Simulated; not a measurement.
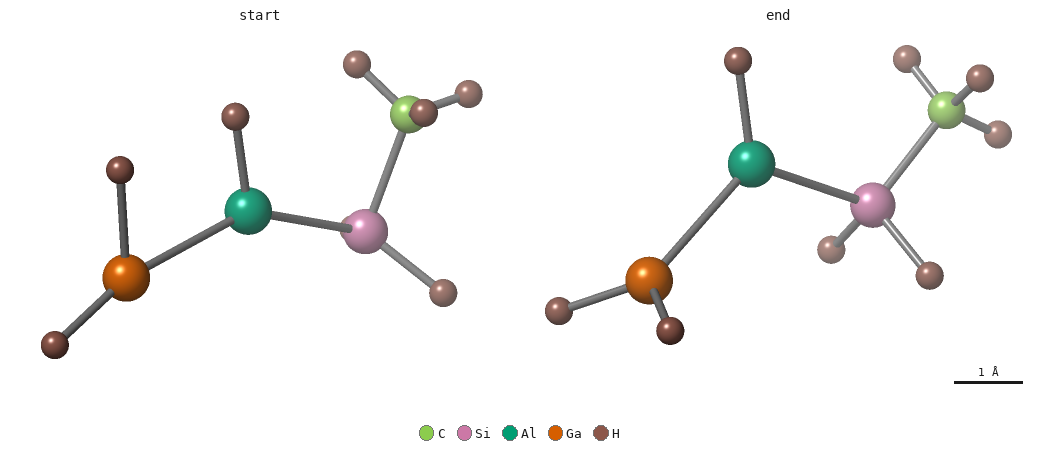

The structure of CH8AlGaSi before (left) and after (right) a relaxation, at one scale.

A ball-and-stick model, seen from a free direction.

The start comes from GFN2-xTB.

All numbers below come from an electronic-structure code, RKS PBE0-D4/def2-TZVP. Set-up: force threshold 0.005 eV/Å; at most 150 steps.

Question: Describe what moved and what it gained.

Answer: The atom that moves furthest after the best rigid fit is an H atom (2.55 Å). Largest moves by element: H 2.55 Å, Al 0.89 Å, Si 0.74 Å, C 0.55 Å, Ga 0.08 Å. Near-neighbour distances that change, for instance: Ga–H 1.744 → 1.581 Å, Ga–H 1.670 → 1.581 Å, C–Si 1.926 → 1.883 Å, Al–Si 2.439 → 2.464 Å. Among the angles between lasting bonds that change: Al–Ga–H 166.4° → 122.9°, Al–Ga–H 83.9° → 122.8°, Ga–Al–H 90.8° → 119.6°. The energy falls by 1.265 eV in 49 accepted moves (57 points after the start). The largest force component goes from 1.4 to 0.0029 eV/Å. The line search rejected the trial steps at points 16, 18, 24, 32, 43, 54, 55, 56 of the run, counted from 0. The forces were under the threshold at step 45 (counted from 0), but the run went on from there.

Cost: the PBE0-D4/def2-TZVP relaxation behind this (12 atoms in its input) took 3 min of wall time on 4 threads of AMD EPYC 7B13. The command was `dft run in.yaml --threads 4 --pin off --events-out ev --progress --plain --max-ram 10444MiB`. The host was shared, and the program was a development build.
